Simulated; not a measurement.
# r2SCAN0/def2-SVP run of C2H4AlCl (SMILES C=[CH][AlH][Cl])

What is the electronic atomisation energy of C2H4AlCl at r2SCAN0/def2-SVP? 

The results are computed with an electronic-structure code.

55 further runs of the same task are left out: 55 set aside as unsound or not needed. Runs told in other sessions of the task aren't counted.

## Step 1: Starting point

The species is C2H4AlCl (8 atoms), meant as a singlet with charge 0. As SMILES, `C=[CH][AlH][Cl]`. The shape is that of a PBE0-D4/def2-TZVP optimisation. This is one conformer, not always the lowest.

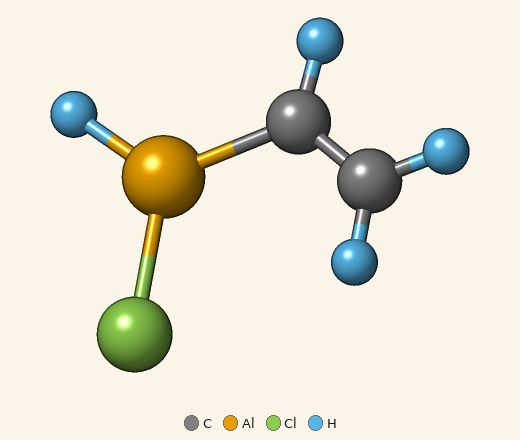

Viewed from a chosen angle; carbon grey, aluminium amber, chlorine green, hydrogen blue.

## Step 2: The energy at r2SCAN0/def2-SVP

The input, in.yaml:

```yaml
crystal:
  periodic: [false, false, false]
  atoms:
    - {symbol: C, position_ang: [-0.360500, 1.303800, -0.310600]}
    - {symbol: C, position_ang: [0.455600, 0.478900, 0.350300]}
    - {symbol: Al, position_ang: [0.279600, -1.437300, 0.212700]}
    - {symbol: Cl, position_ang: [-1.264200, -2.156100, -1.022900]}
    - {symbol: H, position_ang: [-1.156200, 0.930300, -0.951000]}
    - {symbol: H, position_ang: [-0.276800, 2.387000, -0.246600]}
    - {symbol: H, position_ang: [1.226800, 0.936000, 0.970800]}
    - {symbol: H, position_ang: [1.187800, -2.499800, 0.941600]}
basis:
  gaussian:
    orbitals: def2-SVP
hamiltonian:
  xc: {name: r2SCAN0}
accuracy: high
output: {orbitals: {seedname: orbitals}}
```

Run with:

```console
$ dft run in.yaml --threads 1 --pin off --max-ram 3480MiB --events-out events.jsonl --progress --plain --runs-dir runs
```

Output:

```text
Warning: RAYON_NUM_THREADS=1 ignored (pool sized by the plan → 1); use --threads N
Functional definition: r2SCAN0
  name "r2SCAN0"
  parameter a = 0.25
  parameter k0 = 0.174
  parameter k1 = 0.065
  parameter a1 = 4.9479
  exchange = (1 - a)*r2scan_x(k0 = k0, k1 = k1, a1 = a1) + a*exact_x
  correlation = r2scan_c
1846 factors; integrals over basis functions are off by at most 6.7e-9 eV
mean field evaluation 1: about -21244.9534 eV, gradient 3.8e1 eV
mean field evaluation 2: about -21244.1059 eV, gradient 4.1e1 eV
mean field evaluation 4: about -21248.9153 eV, gradient 1.2e0 eV
mean field evaluation 8: about -21249.0646 eV, gradient 2.0e-1 eV
mean field evaluation 16: about -21249.0647 eV, gradient 1.1e-5 eV
mean field -21249.06472177 eV, -780.8887253917 hartree, gradient 2.3e-8 eV, S^2 0.000000; 0 other end points of the search recorded, 0 dependent functions left out
reference -21249.06472241 eV, -780.8887254151 hartree; 23, 23 occupied and 61, 61 virtual orbitals, 1846 factors
Total energy: -21249.06472241 eV, -780.8887254151 hartree
```

Run time: 25 s. Hardware: 1 thread of Arm Neoverse N1, shared host; peak memory 0.33 GiB.

## Step 3: The Al atom, same level

The input, input.yaml:

```yaml
basis:
  gaussian: {orbitals: def2-SVP}
crystal:
  periodic: [false, false, false]
  atoms:
    - {symbol: Al, position_ang: [0.000000, 0.000000, 0.000000]}
accuracy: high
magnetization: {spin_polarized: true, initial_magnetization: 1}
hamiltonian: {xc: {name: r2SCAN0}}
```

Run with:

```console
$ dft run input.yaml --threads 1 --pin off --max-ram 3480MiB --events-out events.jsonl --progress --plain --runs-dir runs
```

Output, cut to the lines that bear on the results:

```text
Warning: RAYON_NUM_THREADS=1 ignored (pool sized by the plan → 1); use --threads N
[... 8 set-up lines as earlier in the session ...]
142 factors; integrals over basis functions are off by at most 1.6e-9 eV
mean field evaluation 1: about -6591.7499 eV, gradient 1.8e0 eV
mean field evaluation 2: about -6591.7999 eV, gradient 5.1e-1 eV
mean field evaluation 4: about -6591.8048 eV, gradient 2.0e-2 eV
mean field evaluation 8: about -6591.8048 eV, gradient 2.1e-5 eV
mean field evaluation 16: about -6591.8048 eV, gradient 1.8e-6 eV
mean field -6591.80476630 eV, -242.2443570757 hartree, gradient 2.8e-8 eV, S^2 0.755825; 0 other end points of the search recorded, 0 dependent functions left out
reference -6591.80476972 eV, -242.2443572014 hartree; 7, 6 occupied and 11, 12 virtual orbitals, 142 factors
Total energy: -6591.80476972 eV, -242.2443572014 hartree
```

Run time: 3.3 s. Hardware: 1 thread of Arm Neoverse N1, shared host; peak memory 0.13 GiB.

## Step 4: The C atom

The input, input.yaml:

```yaml
crystal:
  periodic: [false, false, false]
  atoms:
    - symbol: C
      position_ang: [0.000000, 0.000000, 0.000000]
basis:
  gaussian:
    orbitals: def2-SVP
magnetization:
  spin_polarized: true
  initial_magnetization: 2
hamiltonian:
  xc: {name: r2SCAN0}
accuracy: high
```

Run the same way, it converges to -37.78832 Eh (log not shown).

## Step 5: The Cl atom, same level

The input, job.yaml:

```yaml
crystal:
  periodic: [false, false, false]
  atoms:
    - symbol: Cl
      position_ang: [0.000000, 0.000000, 0.000000]
basis:
  gaussian: {orbitals: def2-SVP}
magnetization: {spin_polarized: true, initial_magnetization: 1}
accuracy: high
hamiltonian: {xc: {name: r2SCAN0}}
```

Run with:

```console
$ dft run job.yaml --threads 1 --pin off --max-ram 3480MiB --events-out events.jsonl --progress --plain --runs-dir runs
```

Output, cut to the lines that bear on the results:

```text
Warning: RAYON_NUM_THREADS=1 ignored (pool sized by the plan → 1); use --threads N
[... 8 set-up lines as earlier in the session ...]
134 factors; integrals over basis functions are off by at most 2.6e-9 eV
mean field evaluation 1: about -12516.0787 eV, gradient 3.3e0 eV
mean field evaluation 2: about -12516.1453 eV, gradient 6.6e-1 eV
mean field evaluation 4: about -12516.1476 eV, gradient 6.9e-1 eV
mean field evaluation 8: about -12516.1507 eV, gradient 3.6e-3 eV
mean field evaluation 16: about -12516.1507 eV, gradient 3.5e-9 eV
mean field -12516.15067113 eV, -459.9600534123 hartree, gradient 3.9e-9 eV, S^2 0.753390; 0 other end points of the search recorded, 0 dependent functions left out
reference -12516.15067139 eV, -459.9600534219 hartree; 9, 8 occupied and 9, 10 virtual orbitals, 134 factors
Total energy: -12516.15067139 eV, -459.9600534219 hartree
```

Wall time 3.3 s (1 thread of Arm Neoverse N1, shared host); peak memory 0.12 GiB.

## Step 6: The H atom at the same level

The input, run.yaml:

```yaml
crystal:
  periodic: [false, false, false]
  atoms:
    - {symbol: H, position_ang: [0.000000, 0.000000, 0.000000]}
basis:
  gaussian: {orbitals: def2-SVP}
magnetization: {spin_polarized: true, initial_magnetization: 1}
hamiltonian: {xc: {name: r2SCAN0}}
accuracy: high
```

Run the same way, it converges to -0.49923 Eh (log not shown).

## Step 7: Summary of results

Level: r2SCAN0/def2-SVP.

| quantity | value |
| --- | --- |
| molecule: total energy | -780.88873 Eh |
| molecule: HOMO energy | -8.42 eV |
| molecule: LUMO energy | -1.47 eV |
| molecule: HOMO–LUMO gap | 6.95 eV |
| Al atom: total energy | -242.24436 Eh |
| Al atom: ⟨S²⟩ | 0.756 |
| C atom: total energy | -37.78832 Eh |
| C atom: ⟨S²⟩ | 2.005 |
| Cl atom: total energy | -459.96005 Eh |
| Cl atom: ⟨S²⟩ | 0.753 |
| H atom: total energy | -0.49923 Eh |
| H atom: ⟨S²⟩ | 0.750 |
| electronic atomisation energy | 30.226 eV |

Taking the molecule apart into free atoms costs 30.23 eV (697 kcal/mol), before zero-point energy and without spin-orbit coupling.
